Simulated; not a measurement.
C2H7Ga: several calculations on one system

### Relaxation

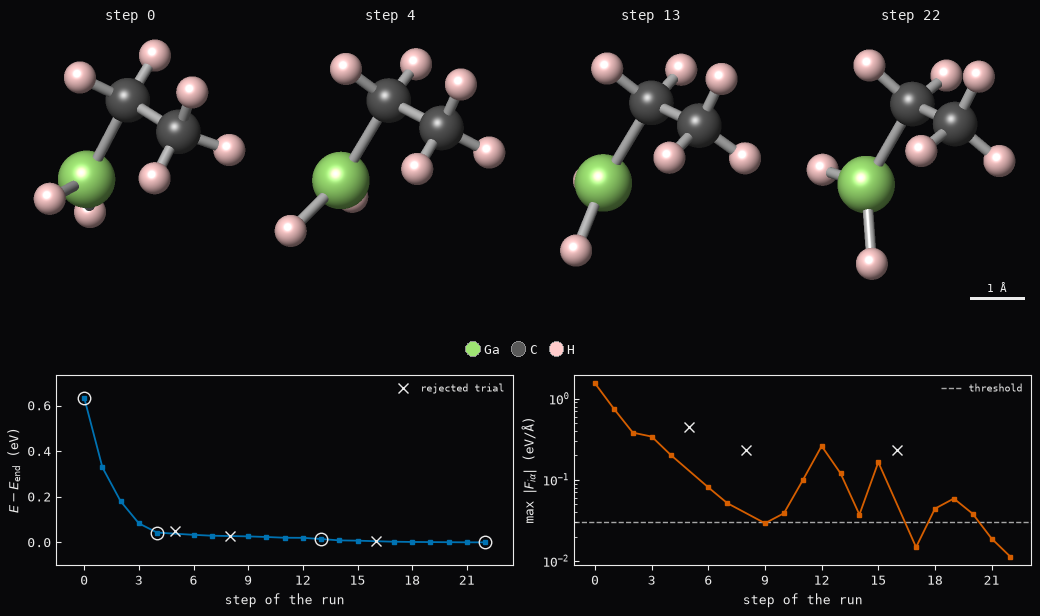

Frames of a relaxation of C₂H₇Ga, marked on the history of the run. A ball-and-stick model, seen from a free direction.

The run was meant to prepare an end point of a later path (reaction) calculation, from a guessed geometry; whether the relaxed structure still is that end point isn't judged here.

All numbers below come from RKS B3LYP-D4/def2-SVP.

The input:
```yaml
crystal:
  periodic: [false, false, false]
  atoms:
    - { symbol: Ga, position_ang: [0.330532, 0.00347, 0.026977] }
    - { symbol: C, position_ang: [1.07584, -0.0278, 1.844978] }
    - { symbol: H, position_ang: [0.457401, -0.370672, 2.692178] }
    - { symbol: H, position_ang: [1.902317, -0.754387, 1.74215] }
    - { symbol: C, position_ang: [1.643833, 1.367096, 2.166158] }
    - { symbol: H, position_ang: [2.302353, 1.350487, 3.051944] }
    - { symbol: H, position_ang: [2.244889, 1.776268, 1.334666] }
    - { symbol: H, position_ang: [0.839612, 2.092438, 2.37871] }
    - { symbol: H, position_ang: [1.817678, 0.208579, -0.391794] }
    - { symbol: H, position_ang: [-1.044055, -0.055478, -0.700367] }
basis:
  gaussian: { orbitals: def2-SVP }
hamiltonian:
  xc: b3lyp
  dispersion: d4
relax:
  f_tol: 0.03
  max_steps: 50
output:
  orbitals: {}
```

Run as
```bash
dft run input.yaml --threads 2 --pin off --max-ram 3072MiB --backend cpu --events-out ev --progress --plain --runs-dir out
```

> What happens along the run?

H9 moves most after the best rigid fit: 1.62 Å. By element the largest moves are H 1.62 Å, C 0.25 Å, Ga 0.12 Å. Among the contacts that change: Ga1–H10 1.556 → 1.580 Å, Ga1–C2 1.965 → 1.988 Å, C2–C5 1.540 → 1.533 Å. Among the angles between lasting bonds that change: C2–Ga1–H9 83.6° → 120.8°, C2–Ga1–H10 140.1° → 120.2°, H9–Ga1–H10 136.2° → 119.1°. Among other motions, groups turn about Ga1–C2 by about 70°. Over 19 accepted moves (22 points after the start) the energy falls by 0.633 eV. The largest force component goes from 1.5 to 0.011 eV/Å. The line search rejected the trial steps at points 5, 8, 16 of the run, counted from 0. The forces were under the threshold at step 9 (counted from 0), but the run went on from there. From step 0 to 4: H9 moves most (0.77 Å), energy −0.591 eV. From step 4 to 13: H10 moves most (0.57 Å), energy −0.028 eV. From step 13 to 22: H9 moves most (0.63 Å), energy −0.015 eV.

### Relaxation

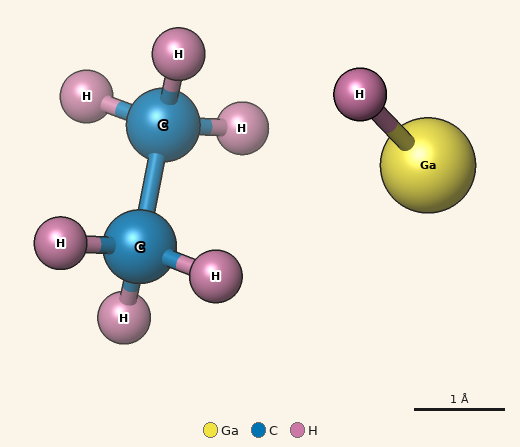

C$_{2}$H$_{7}$Ga, before the relaxation. The picture is a ball-and-stick view, seen at a tilt.

The run was meant to prepare an end point of a later path (reaction) calculation, from a guessed geometry; whether the relaxed structure still is that end point isn't judged here.

These are results of an electronic-structure code, RKS B3LYP-D4/def2-SVP, not measurements.

The input:
```yaml
crystal:
  periodic: [false, false, false]
  atoms:
    - { symbol: Ga, position_ang: [-0.240086, 0.654128, -0.762976] }
    - { symbol: C, position_ang: [1.708366, -0.151621, 1.621713] }
    - { symbol: H, position_ang: [0.766869, -0.698216, 1.790324] }
    - { symbol: H, position_ang: [2.487586, -0.646501, 2.223331] }
    - { symbol: C, position_ang: [1.574912, 1.323605, 1.98962] }
    - { symbol: H, position_ang: [1.289762, 1.450488, 3.045321] }
    - { symbol: H, position_ang: [2.516092, 1.871582, 1.823133] }
    - { symbol: H, position_ang: [0.795362, 1.833465, 1.393691] }
    - { symbol: H, position_ang: [2.003698, -0.283752, 0.562637] }
    - { symbol: H, position_ang: [-1.332162, 0.236822, 0.458805] }
basis:
  gaussian: { orbitals: def2-SVP }
hamiltonian:
  xc: b3lyp
  dispersion: d4
relax:
  f_tol: 0.03
  max_steps: 50
output:
  orbitals: {}
```

Launched with:
```bash
dft run input.yaml --threads 2 --pin off --max-ram 3072MiB --backend cpu --events-out ev --progress --plain --runs-dir out
```

Q: Predict the outcome.

A: The atom that moves furthest after the best rigid fit is Ga1 (0.16 Å). By element the largest moves are Ga 0.16 Å, H 0.11 Å, C 0.05 Å. After 2 accepted moves (3 points after the start) the energy has fallen by 0.008 eV. The largest force component goes from 0.08 to 0.018 eV/Å. The line search rejected the trial step at point 2 of the run, counted from 0. The run took 11 s on 2 threads of Arm Neoverse V1, on a shared host, peak memory 0.2 GiB.

Final geometry:

```xyz
10

Ga   -0.3462    0.6923   -0.8698
C     1.7403   -0.1603    1.6534
H     0.8074   -0.7162    1.8405
H     2.5340   -0.6376    2.2502
C     1.5891    1.3175    2.0043
H     1.3171    1.4542    3.0629
H     2.5194    1.8778    1.8195
H     0.7941    1.8047    1.4107
H     2.0155   -0.3005    0.5930
H    -1.4003    0.2582    0.3810
```

The end point in the same view:

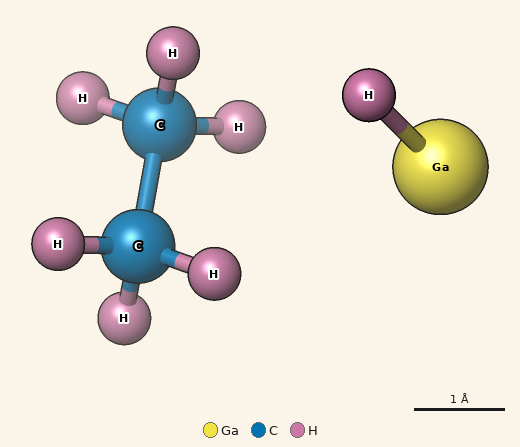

Limits of the set-up: the start holds two separate molecules, 2.7 Å apart at their closest, whose relative position is a soft coordinate.

### Path

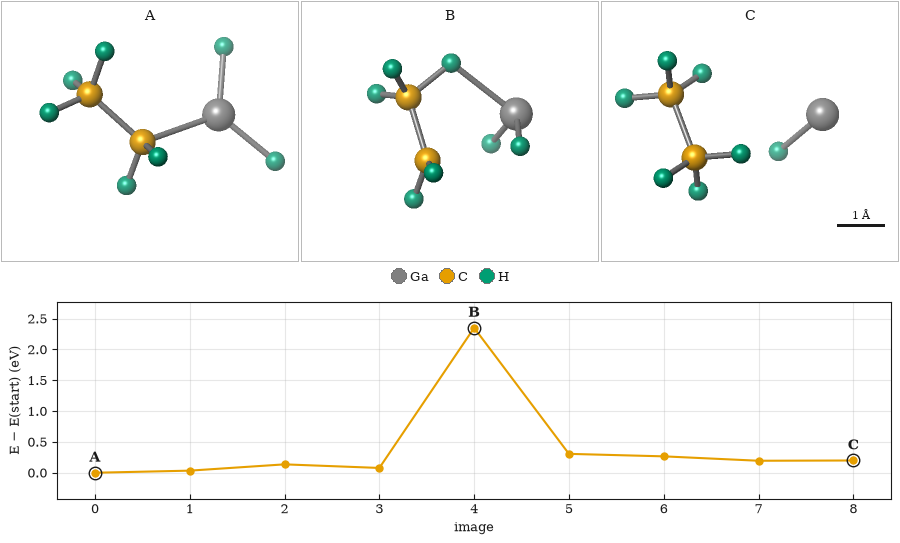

A search for the minimum-energy path of C2H7Ga by the nudged elastic band. Images are numbered from 0 (start) to 8 (end). Frames A to C are images 0, 4, 8. The picture is a ball-and-stick view, seen at a tilt.

These are results of an electronic-structure code, RKS B3LYP-D4/def2-SVP, not measurements. Set-up: 7 movable images; climbing image; force threshold 0.05 eV/Å; iteration limit 60; starting path through a guess of the saddle point.

**Read off the barrier and say what moves.**

The path has more than one stage, and so few images may leave a stage unresolved. Breaking: C–Ga (1.99 → 3.38 Å), Ga–H (1.58 → 2.95 Å). Forming: C–H (3.11 → 1.10 Å). The highest point, image 4, lies 2.35 eV above the start and 2.15 eV above the end; the end is at +0.20 eV relative to the start. The band converged in 28 iterations. The largest component of the band force went from 11 to 0.049 eV/Å. The climbing image converged on the top of the path. Its vibrational analysis gives one imaginary mode (756i cm⁻¹), as a transition state must have.
